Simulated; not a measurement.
# Single-point calculation of AlN

System: AlN (slab, 4 atoms in the cell).
Method: DFT, PBE, dispersion d3bj, plane waves, PAW.

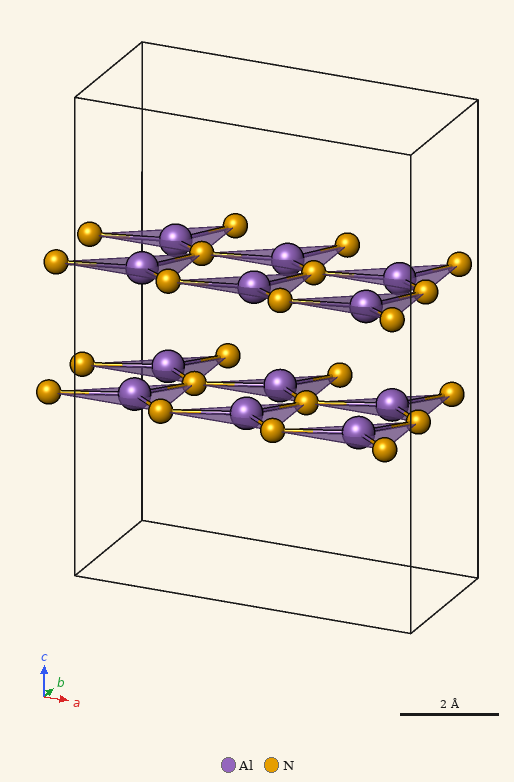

*The structure as given in the input (polyhedral view of the 3 × 2 repeat of the cell, with the vacuum cut short, seen slightly off an axis; polyhedra are completed across the faces of the cell).*

**The input**
```yaml
crystal:
  lattice:
    - [3.1214343039, 0.0, 0.0]
    - [-1.560717152, 2.7032414034, 0.0]
    - [0.0, 0.0, 17.5]
  atoms:
    - { symbol: Al, position: [0.3333333333, 0.6666666667, 0.2571428571] }
    - { symbol: "N", position: [0.6666666667, 0.3333333333, 0.2553936582] }
    - { symbol: Al, position: [0.5, 1.3333333333, 0.4221979792] }
    - { symbol: "N", position: [0.8333333333, 1.0, 0.4250330086] }
basis:
  ecutwfc: "400 K"
kpoints:
  mp_grid: { grid: [9, 9, 1] }
hamiltonian:
  xc: pbe
  dispersion: d3bj
scf:
  occupations: { method: gaussian, width: 0.05 }
  max_iter: 75
output:
  forces: true
  eigenvalues: true
efield:
  axis: 3
  dipole_correction: true
  ramp_width: 0.04
```

Command:
```bash
dft run input.yaml --threads 1 --pin off --max-ram 3072MiB --backend cpu --events-out ev --progress --plain --runs-dir out
```

**What the program printed**
```
Error: inconsistent input (basis.ecutwfc, kpoints): the smallest per-k basis holds n_pw = 0 plane waves (k-point 1, counted from 0 among those solved) but the deck needs at least 9 band(s) per channel, and no run solves more bands than the smallest per-k basis has plane waves; raise basis.ecutwfc until the smallest per-k basis, which caps the automatic band count, holds at least 9 plane waves
```

**What the run reported**

- outcome: refused by the program
- hardware: 1 thread of Intel Xeon @ 2.50GHz (Skylake/Cascade Lake), 12 GiB of memory available, shared host

**What went wrong**

This input holds a deliberate fault: a cutoff in the wrong unit (`basis.ecutwfc`). The program refused the input: “inconsistent input (basis.ecutwfc, kpoints): the smallest per-k basis holds n_pw = 0 plane waves (k-point 1, counted from 0 among those solved) but the deck needs at least 9 band(s) per channel, and no run solves more bands than the smallest per-k basis has plane waves …”

The run behind this (4 atoms in its input) lasted 0.13 s of wall time on one thread of Intel Xeon Platinum 8259CL (Skylake/Cascade Lake). The machine was shared, so the time is rough. The program was a development build.
